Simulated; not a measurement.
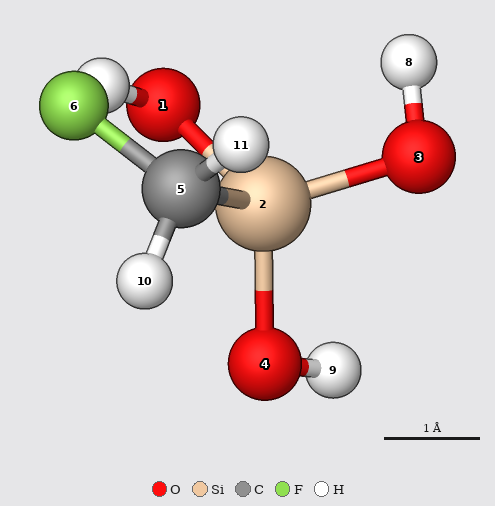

*The input geometry (ball-and-stick view, seen at a tilt; atoms are numbered from 1 in the order of the input).*

# Nudged elastic band, with input and output: CH5FO3Si

- system: CH5FO3Si
- method: RKS PBE-D4/STO-3G

It belongs to a series of runs on one base structure; here: band between the two ends. Figures and captions count atoms from 1; the log counts them from 0 in places.

## Input file
```yaml
crystal:
  periodic: [false, false, false]
  atoms:
    - { symbol: O, position_ang: [-1.167512, -1.20485, -0.457319] }
    - { symbol: Si, position_ang: [-0.237876, -0.11619, 0.48016] }
    - { symbol: O, position_ang: [0.607385, -0.969159, 1.720555] }
    - { symbol: O, position_ang: [-1.007381, 1.17906, 1.308087] }
    - { symbol: C, position_ang: [0.723959, 0.70554, -0.987575] }
    - { symbol: F, position_ang: [0.175128, 0.049207, -2.161269] }
    - { symbol: H, position_ang: [-0.804438, -0.876766, -1.401939] }
    - { symbol: H, position_ang: [0.634655, -1.932023, 1.344188] }
    - { symbol: H, position_ang: [-1.234347, 0.757816, 2.224409] }
    - { symbol: H, position_ang: [0.545034, 1.806287, -1.074458] }
    - { symbol: H, position_ang: [1.830793, 0.544079, -0.974238] }
basis:
  gaussian: { orbitals: STO-3G }
hamiltonian:
  xc: pbe
  dispersion: d4
neb:
  order_check: false
  images: 5
  f_tol: 0.05
  max_iterations: 60
  initial_path: idpp
  final_atoms:
    - { symbol: O, position_ang: [-1.67225954, -1.07411758, -0.3436711] }
    - { symbol: Si, position_ang: [-0.27652333, -0.28708072, 0.29246576] }
    - { symbol: O, position_ang: [0.41257074, -1.61049549, 1.15574221] }
    - { symbol: O, position_ang: [-0.67389414, 1.04662083, 1.31909787] }
    - { symbol: C, position_ang: [0.88409231, 0.5877463, -1.00152019] }
    - { symbol: F, position_ang: [1.47979419, -0.27354259, -1.95605813] }
    - { symbol: H, position_ang: [-2.07664278, -0.35657892, -0.96862692] }
    - { symbol: H, position_ang: [1.32578175, -1.23479391, 1.46190933] }
    - { symbol: H, position_ang: [-1.30581712, 0.61855427, 2.01781011] }
    - { symbol: H, position_ang: [0.28655891, 1.38553211, -1.52433841] }
    - { symbol: H, position_ang: [1.68173899, 1.14115668, -0.43220954] }
```

Launch command:
```bash
dft run input.yaml --threads 1 --pin off --max-ram 2048MiB --backend cpu --events-out ev --progress --plain --runs-dir out
```

## What the program printed
```
Engine: dft, x86_64-unknown-linux-gnu
Functional definition: PBE
  parameter kappa = 0.804
  parameter beta = 0.06672455060314922
  exchange = pbe_x(kappa = kappa, mu = beta*pi^2/3)
  correlation = pbe_c(beta = beta)
571 factors; integrals over basis functions are off by at most 1.2e-5 eV
mean field evaluation 1: about -17606.2105 eV, gradient 3.7e1 eV
mean field evaluation 2: about -17596.6213 eV, gradient 6.8e1 eV
mean field evaluation 4: about -17610.7016 eV, gradient 4.9e0 eV
mean field evaluation 8: about -17610.6822 eV, gradient 6.1e-2 eV
mean field evaluation 16: about -17610.6822 eV, gradient 1.3e-5 eV
mean field -17610.68223910 eV, -647.1806353378 hartree, gradient 1.3e-5 eV, S^2 0.000000; 0 other end points of the search recorded, 0 dependent functions left out
the calculation of the forces begins
reference -17610.68226189 eV, -647.1806361751 hartree; 29, 29 occupied and 10, 10 virtual orbitals, 571 factors
573 factors; integrals over basis functions are off by at most 1.9e-5 eV
mean field -17610.35937610 eV, -647.1687703415 hartree, gradient 6.4e-5 eV, S^2 0.000000; 0 other end points of the search recorded, 0 dependent functions left out
[... from here on the field's lines of each further geometry are left out, up to the last ...]
NEB iter   1: max|band force component| = 8.773e-1 eV/Å  barrier→ = 0.5095 eV  barrier← = 0.1850 eV  Δτ_max = 0.1167 Å  (169 SCF iters)
NEB iter   2: max|band force component| = 4.429e-1 eV/Å  barrier→ = 0.3996 eV  barrier← = 0.0750 eV  CI = image 3  Δτ_max = 0.1989 Å  (134 SCF iters)
NEB iter   3: max|band force component| = 3.139e-1 eV/Å  barrier→ = 0.3732 eV  barrier← = 0.0486 eV  CI = image 3  Δτ_max = 0.0622 Å  (131 SCF iters)
NEB iter   4: max|band force component| = 1.309e-1 eV/Å  barrier→ = 0.3663 eV  barrier← = 0.0418 eV  CI = image 3  Δτ_max = 0.0978 Å  (130 SCF iters)
NEB iter   5: max|band force component| = 1.073e-1 eV/Å  barrier→ = 0.3631 eV  barrier← = 0.0386 eV  CI = image 3  Δτ_max = 0.0449 Å  (131 SCF iters)
NEB iter   6: max|band force component| = 6.560e-2 eV/Å  barrier→ = 0.3610 eV  barrier← = 0.0365 eV  CI = image 3  Δτ_max = 0.1563 Å  (133 SCF iters)
NEB iter   7: max|band force component| = 1.467e-1 eV/Å  barrier→ = 0.3605 eV  barrier← = 0.0359 eV  CI = image 3  Δτ_max = 0.0445 Å  (136 SCF iters)
NEB iter   8: max|band force component| = 4.292e-2 eV/Å  barrier→ = 0.3601 eV  barrier← = 0.0355 eV  CI = image 3  Δτ_max = 0.0762 Å  (121 SCF iters)
NEB iter   9: max|band force component| = 1.399e-1 eV/Å  barrier→ = 0.3589 eV  barrier← = 0.0344 eV  CI = image 3  Δτ_max = 0.0382 Å  (25 SCF iters)
NEB iter  10: max|band force component| = 5.074e-2 eV/Å  barrier→ = 0.3581 eV  barrier← = 0.0336 eV  CI = image 3  Δτ_max = 0.0763 Å  (130 SCF iters)
NEB iter  11: max|band force component| = 3.628e-2 eV/Å  barrier→ = 0.3565 eV  barrier← = 0.0320 eV  CI = image 3  Δτ_max = 0.0762 Å  (130 SCF iters)
NEB iter  12: max|band force component| = 7.637e-2 eV/Å  barrier→ = 0.3548 eV  barrier← = 0.0303 eV  CI = image 3  Δτ_max = 0.1518 Å  (25 SCF iters)
NEB iter  13: max|band force component| = 1.006e-1 eV/Å  barrier→ = 0.3517 eV  barrier← = 0.0271 eV  CI = image 3  Δτ_max = 0.0762 Å  (126 SCF iters)
NEB iter  14: max|band force component| = 8.420e-2 eV/Å  barrier→ = 0.3495 eV  barrier← = 0.0250 eV  CI = image 3  Δτ_max = 0.0764 Å  (128 SCF iters)
NEB iter  15: max|band force component| = 9.520e-2 eV/Å  barrier→ = 0.3471 eV  barrier← = 0.0225 eV  CI = image 3  Δτ_max = 0.0764 Å  (131 SCF iters)
NEB iter  16: max|band force component| = 1.081e-1 eV/Å  barrier→ = 0.3441 eV  barrier← = 0.0195 eV  CI = image 3  Δτ_max = 0.0763 Å  (130 SCF iters)
NEB iter  17: max|band force component| = 1.359e-1 eV/Å  barrier→ = 0.3399 eV  barrier← = 0.0154 eV  CI = image 3  Δτ_max = 0.0765 Å  (129 SCF iters)
NEB iter  18: max|band force component| = 1.886e-1 eV/Å  barrier→ = 0.3336 eV  barrier← = 0.0091 eV  CI = image 3  Δτ_max = 0.0768 Å  (129 SCF iters)
NEB iter  19: max|band force component| = 2.513e-1 eV/Å  barrier→ = 0.3244 eV  barrier← = -0.0002 eV  CI = image 3  Δτ_max = 0.0767 Å  (131 SCF iters)
NEB iter  20: max|band force component| = 1.259e0 eV/Å  barrier→ = 0.3196 eV  barrier← = -0.0049 eV  CI = image 5  Δτ_max = 0.0764 Å  (125 SCF iters)
NEB iter  21: max|band force component| = 1.113e0 eV/Å  barrier→ = 0.3209 eV  barrier← = -0.0036 eV  CI = image 5  Δτ_max = 0.1543 Å  (131 SCF iters)
NEB iter  22: max|band force component| = 8.965e-1 eV/Å  barrier→ = 0.3562 eV  barrier← = 0.0317 eV  CI = image 3  Δτ_max = 0.2000 Å  (142 SCF iters)
NEB iter  23: max|band force component| = 1.179e0 eV/Å  barrier→ = 0.3197 eV  barrier← = -0.0048 eV  CI = image 5  Δτ_max = 0.2000 Å  (147 SCF iters)
NEB iter  24: max|band force component| = 8.064e-1 eV/Å  barrier→ = 0.3576 eV  barrier← = 0.0331 eV  CI = image 3  Δτ_max = 0.1954 Å  (148 SCF iters)
NEB iter  25: max|band force component| = 1.082e0 eV/Å  barrier→ = 0.3198 eV  barrier← = -0.0048 eV  CI = image 5  Δτ_max = 0.2000 Å  (149 SCF iters)
NEB iter  26: max|band force component| = 8.130e-1 eV/Å  barrier→ = 0.3397 eV  barrier← = 0.0152 eV  CI = image 3  Δτ_max = 0.2000 Å  (149 SCF iters)
NEB iter  27: max|band force component| = 6.579e-1 eV/Å  barrier→ = 0.3209 eV  barrier← = -0.0036 eV  CI = image 5  Δτ_max = 0.2000 Å  (137 SCF iters)
NEB iter  28: max|band force component| = 3.525e-1 eV/Å  barrier→ = 0.3217 eV  barrier← = -0.0029 eV  CI = image 5  Δτ_max = 0.1295 Å  (145 SCF iters)
NEB iter  29: max|band force component| = 3.339e-1 eV/Å  barrier→ = 0.3222 eV  barrier← = -0.0023 eV  CI = image 5  Δτ_max = 0.0982 Å  (129 SCF iters)
NEB iter  30: max|band force component| = 1.559e-1 eV/Å  barrier→ = 0.3228 eV  barrier← = -0.0018 eV  CI = image 5  Δτ_max = 0.2000 Å  (128 SCF iters)
NEB iter  31: max|band force component| = 2.676e-1 eV/Å  barrier→ = 0.3232 eV  barrier← = -0.0013 eV  CI = image 5  Δτ_max = 0.0986 Å  (146 SCF iters)
NEB iter  32: max|band force component| = 1.094e-1 eV/Å  barrier→ = 0.3235 eV  barrier← = -0.0010 eV  CI = image 5  Δτ_max = 0.0787 Å  (126 SCF iters)
NEB iter  33: max|band force component| = 1.469e-1 eV/Å  barrier→ = 0.3238 eV  barrier← = -0.0008 eV  CI = image 5  Δτ_max = 0.0392 Å  (134 SCF iters)
NEB iter  34: max|band force component| = 7.801e-2 eV/Å  barrier→ = 0.3239 eV  barrier← = -0.0006 eV  CI = image 5  Δτ_max = 0.0394 Å  (129 SCF iters)
NEB iter  35: max|band force component| = 6.472e-2 eV/Å  barrier→ = 0.3241 eV  barrier← = -0.0005 eV  CI = image 5  Δτ_max = 0.0201 Å  (131 SCF iters)
the calculation of the forces begins
reference -17610.36826973 eV, -647.1690971761 hartree; 29, 29 occupied and 10, 10 virtual orbitals, 572 factors
572 factors; integrals over basis functions are off by at most 2.3e-5 eV
mean field evaluation 1376: about -17610.3597 eV, gradient 8.9e-5 eV
mean field -17610.35967672 eV, -647.1687813889 hartree, gradient 2.6e-5 eV, S^2 0.000000; 1 other end points of the search recorded, 0 dependent functions left out
the calculation of the forces begins
reference -17610.35969881 eV, -647.1687822007 hartree; 29, 29 occupied and 10, 10 virtual orbitals, 572 factors
NEB iter  36: max|band force component| = 3.250e-2 eV/Å  barrier→ = 0.3242 eV  barrier← = -0.0003 eV  CI = image 5  Δτ_max = 0.0000 Å  (258 SCF iters)
```

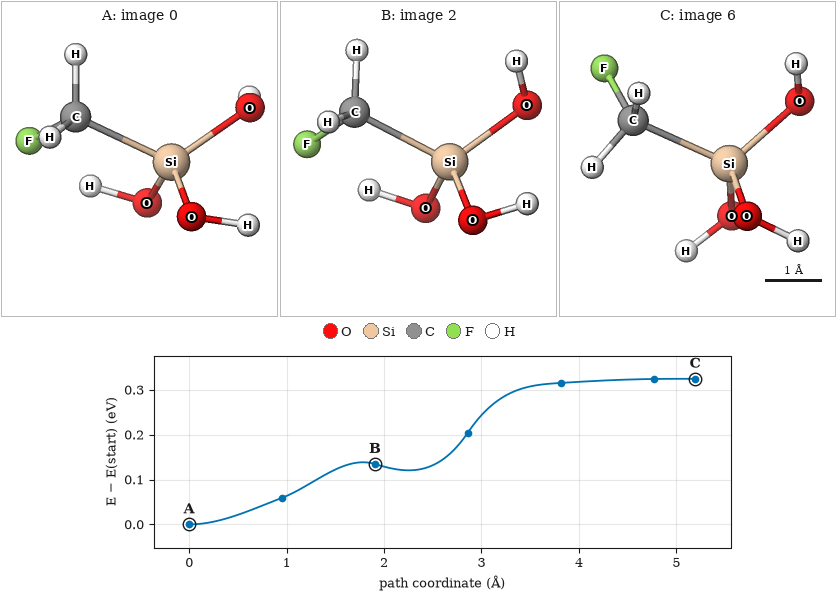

*Images of the last band (counted from 0; ball-and-stick, seen at a tilt) above the energy along the path; the line is a cubic interpolation that uses the forces.*

No image lies above both ends; the end is 0.325 eV above the start. The path is 5.19 Å long. The band converged in 36 iterations.

```
Total energy: -17610.58192218 eV, -647.1769487589 hartree
Atom 0 at    -1.961848    -0.445685     0.035515 Å, force     0.000883    -0.000459    -0.000510 eV/Å
Atom 1 at    -0.286960    -0.189525     0.353273 Å, force     0.000920     0.000284     0.000176 eV/Å
Atom 2 at     0.084191    -1.702082     1.092595 Å, force     0.000367     0.000178     0.000426 eV/Å
Atom 3 at    -0.002297     1.153546     1.404944 Å, force    -0.000491     0.000285    -0.000520 eV/Å
Atom 4 at     0.803776     0.309085    -1.178526 Å, force     0.000910     0.002437    -0.001905 eV/Å
Atom 5 at     0.636890    -0.507359    -2.324440 Å, force    -0.001987    -0.000206    -0.000902 eV/Å
Atom 6 at    -2.219587     0.384840    -0.523612 Å, force    -0.000138    -0.000497    -0.000375 eV/Å
Atom 7 at     1.110489    -1.655887     1.208887 Å, force     0.000064     0.000427     0.000389 eV/Å
Atom 8 at    -0.555857     0.909191     2.244330 Å, force    -0.000082    -0.000022    -0.000074 eV/Å
Atom 9 at     0.573551     1.380790    -1.432723 Å, force    -0.000832     0.001077     0.001482 eV/Å
Atom 10 at     1.883051     0.306087    -0.859641 Å, force     0.000386    -0.003504     0.001813 eV/Å
Dipole moment:     0.141883     0.255799     0.095496 e Å
this run last wrote the band of iteration 36 to [file]; this run last wrote the band within `neb.f_tol` of iteration 11 to [file]
```

## The last band as extended XYZ (Å, eV, eV/Å)
```
11
Properties=species:S:1:pos:R:3:forces:R:3 image=0 energy=-17610.90610
O    -1.1675   -1.2048   -0.4573    0.0004   0.0001  -0.0023
Si   -0.2379   -0.1162    0.4802   -0.0022   0.0052   0.0045
O     0.6074   -0.9692    1.7206    0.0018   0.0003  -0.0053
O    -1.0074    1.1791    1.3081   -0.0055   0.0066  -0.0031
C     0.7240    0.7055   -0.9876    0.0114  -0.0034   0.0016
F     0.1751    0.0492   -2.1613   -0.0068  -0.0035  -0.0050
H    -0.8044   -0.8768   -1.4019    0.0000  -0.0014   0.0009
H     0.6347   -1.9320    1.3442    0.0026  -0.0045   0.0001
H    -1.2343    0.7578    2.2244    0.0005  -0.0008   0.0017
H     0.5450    1.8063   -1.0745   -0.0012  -0.0009   0.0054
H     1.8308    0.5441   -0.9742   -0.0008   0.0022   0.0015
11
Properties=species:S:1:pos:R:3:forces:R:3 image=1 energy=-17610.84682
O    -1.4365   -1.0244   -0.5482   -0.0006  -0.0205   0.0260
Si   -0.3820   -0.1407    0.4611   -0.0105   0.0119  -0.0213
O     0.4235   -1.0038    1.7186    0.0186   0.0275   0.0323
O    -1.1921    1.0679    1.3798   -0.0098   0.0118  -0.0009
C     0.7404    0.5708   -0.9669   -0.0030   0.0005   0.0201
F     0.1010    0.0864   -2.1768    0.0406   0.0066  -0.0128
H    -0.9964   -0.7293   -1.4704    0.0020  -0.0087   0.0184
H     1.1245   -1.5862    1.2357   -0.0222  -0.0726  -0.0505
H    -0.8962    0.8195    2.3398   -0.0025   0.0149   0.0059
H     0.7838    1.6877   -1.0020   -0.0139   0.0049  -0.0170
H     1.7954    0.1951   -0.9500    0.0013   0.0236  -0.0003
11
Properties=species:S:1:pos:R:3:forces:R:3 image=2 energy=-17610.77153
O    -1.6192   -0.8523   -0.5455   -0.0045   0.0093   0.0263
Si   -0.3940   -0.1782    0.4299    0.0230  -0.0034   0.0069
O     0.2838   -1.3484    1.5179    0.0079  -0.0276  -0.0369
O    -0.9516    1.1135    1.4338    0.0636   0.0076  -0.0008
C     0.7448    0.4526   -1.0159    0.0110   0.0042  -0.0123
F    -0.0465    0.1872   -2.2026    0.0177  -0.0367   0.0065
H    -1.1950   -0.5600   -1.4760   -0.0430   0.0110   0.0195
H     1.2692   -1.0385    1.5891   -0.0046  -0.0248   0.0139
H    -0.7295    0.7402    2.3755   -0.0639   0.0118  -0.0321
H     0.9970    1.5416   -0.9814   -0.0310   0.0091  -0.0072
H     1.7065   -0.1148   -1.1042    0.0239   0.0395   0.0163
11
Properties=species:S:1:pos:R:3:forces:R:3 image=3 energy=-17610.70125
O    -1.7573   -0.6642   -0.2617    0.0263   0.0757  -0.0498
Si   -0.2625   -0.1810    0.4333    0.0034   0.0237   0.0440
O     0.2787   -1.5734    1.2974    0.0001   0.0021   0.0229
O    -0.3597    1.2082    1.4490    0.0070   0.0042   0.0597
C     0.7732    0.4071   -1.0784   -0.0309   0.0013   0.0139
F     0.0276   -0.0148   -2.2314   -0.2126   0.0356   0.0656
H    -1.5730   -0.3614   -1.2448    0.2468  -0.0984  -0.1712
H     1.2172   -1.2854    1.6251   -0.0058   0.0097   0.0533
H    -0.9667    0.8915    2.2233   -0.0096   0.0013   0.0441
H     0.8733    1.5242   -1.0861    0.0211   0.0043   0.0139
H     1.8145   -0.0077   -1.1051   -0.0458  -0.0595  -0.0962
11
Properties=species:S:1:pos:R:3:forces:R:3 image=4 energy=-17610.59072
O    -1.8802   -0.6846   -0.0704   -0.0052  -0.0018  -0.0004
Si   -0.2805   -0.2044    0.3532    0.0127   0.0038  -0.0016
O     0.2159   -1.6161    1.2106   -0.0009  -0.0009   0.0011
O    -0.2318    1.2093    1.3464   -0.0012   0.0018  -0.0009
C     0.8313    0.3453   -1.1449   -0.0045   0.0014   0.0053
F     0.3764   -0.1098   -2.4086   -0.0072   0.0053  -0.0020
H    -2.1515    0.0204   -0.7760    0.0020  -0.0048  -0.0052
H     1.2032   -1.4105    1.4393    0.0019   0.0017   0.0040
H    -0.7842    0.9306    2.1757   -0.0014  -0.0004  -0.0006
H     0.8813    1.4690   -1.1352    0.0056   0.0015   0.0038
H     1.8856   -0.0061   -0.9695   -0.0019  -0.0076  -0.0037
11
Properties=species:S:1:pos:R:3:forces:R:3 image=5 energy=-17610.58190
O    -1.9618   -0.4457    0.0355    0.0009  -0.0005  -0.0005
Si   -0.2870   -0.1895    0.3533    0.0009   0.0003   0.0002
O     0.0842   -1.7021    1.0926    0.0004   0.0002   0.0004
O    -0.0023    1.1535    1.4049   -0.0005   0.0003  -0.0005
C     0.8038    0.3091   -1.1785    0.0009   0.0024  -0.0019
F     0.6369   -0.5074   -2.3244   -0.0020  -0.0002  -0.0009
H    -2.2196    0.3848   -0.5236   -0.0001  -0.0005  -0.0004
H     1.1105   -1.6559    1.2089    0.0001   0.0004   0.0004
H    -0.5559    0.9092    2.2443   -0.0001   0.0000  -0.0001
H     0.5736    1.3808   -1.4327   -0.0008   0.0011   0.0015
H     1.8831    0.3061   -0.8596    0.0004  -0.0035   0.0018
11
Properties=species:S:1:pos:R:3:forces:R:3 image=6 energy=-17610.58156
O    -1.9912   -0.3025    0.0366    0.0004   0.0001  -0.0016
Si   -0.2978   -0.1954    0.3414    0.0030   0.0052  -0.0053
O    -0.0305   -1.7839    0.9550    0.0014  -0.0029  -0.0032
O     0.0959    1.0389    1.4869   -0.0020   0.0026   0.0042
C     0.8160    0.3399   -1.1619    0.0009  -0.0003  -0.0019
F     0.8031   -0.5465   -2.2673   -0.0026   0.0044   0.0118
H    -2.1965    0.5915   -0.4405    0.0011  -0.0004   0.0004
H     0.9987   -1.8266    1.0422   -0.0005  -0.0012   0.0011
H    -0.4924    0.7925    2.3017    0.0017  -0.0011  -0.0020
H     0.4918    1.3668   -1.4894    0.0008  -0.0061  -0.0008
H     1.8683    0.4684   -0.7843   -0.0042  -0.0003  -0.0025
```

## Key numbers

| quantity | value |
| --- | --- |
| outcome | converged |
| highest image above the start | 0.324 eV |
| highest image above the end | 0.000 eV |
| hardware | 1 thread of Intel Xeon (Granite Rapids), 128 GiB of memory available, shared host |
| wall time | 3.9 min |
| peak memory | 0.11 GiB |

## Remarks

Whether the highest image is a saddle point, and of what order, was not checked.
